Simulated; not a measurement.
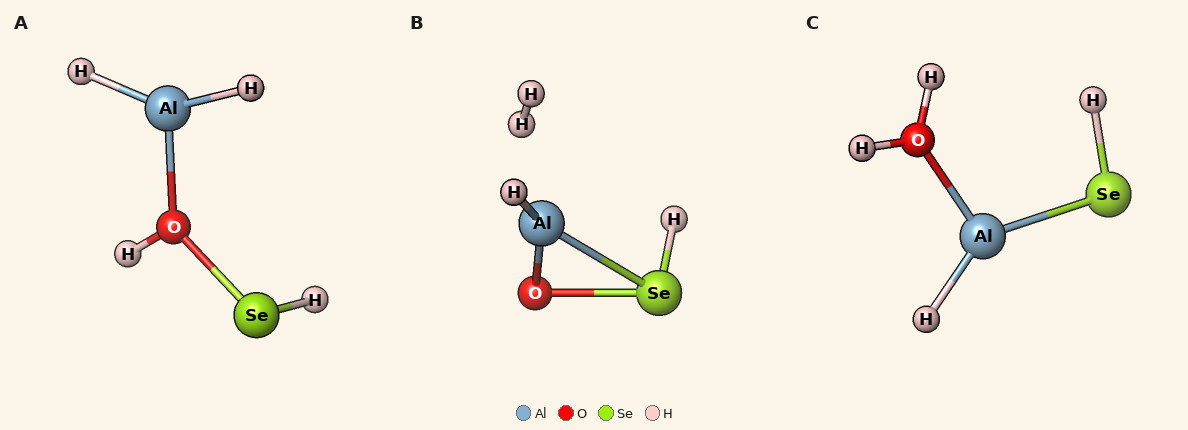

3 stationary structures of one formula. Charge +1, singlet. Geometries: PBE-D4/def2-SVP. Electronic energies: PBE-D4/def2-SVP, without zero-point energy. No frequency run is at hand to confirm each as a minimum. Each is one conformer, not always the lowest.

**Rank them by energy, lowest first.**

C is lowest (Cs); A lies 215.1 kJ/mol above it (C1), B lies 270.4 kJ/mol above it (C1).

Cost: 3 timed runs behind this (inputs of 7 atoms) needed 16 to 28 s of wall time each, on 2 threads of Arm Neoverse V2. The hosts were shared with other jobs. The program was a development build.
